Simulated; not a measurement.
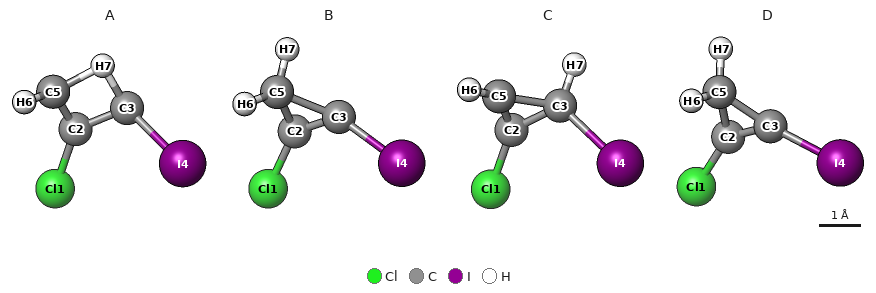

4 geometries from a converged minimum-energy path of C₃H₂ClI, shuffled. Style: ball-and-stick. Shown at a tilt.

These are results of RKS CAM-B3LYP/def2-SVP, not measurements. Run with 7 movable images; climbing image; force threshold 0.05 eV/Å; iteration limit 60; starting path through a guess of the saddle point.

Q: Which frame is the transition state?

A: A. In order along the path, whose images run from 0 to 8: D (image 1, +0.17 eV), B (image 2, +0.98 eV), A (image 4, +2.69 eV), C (image 6, +0.70 eV). A hydrogen atom shifts from one atom to another. Breaking: C5–H7 (1.10 → 1.37 at the top → 2.28 Å). Forming: C3–H7 (2.27 → 1.30 at the top → 1.10 Å).

The run took 4.9 min on 2 threads of Arm Neoverse V2, on a shared host, peak memory 0.26 GiB.
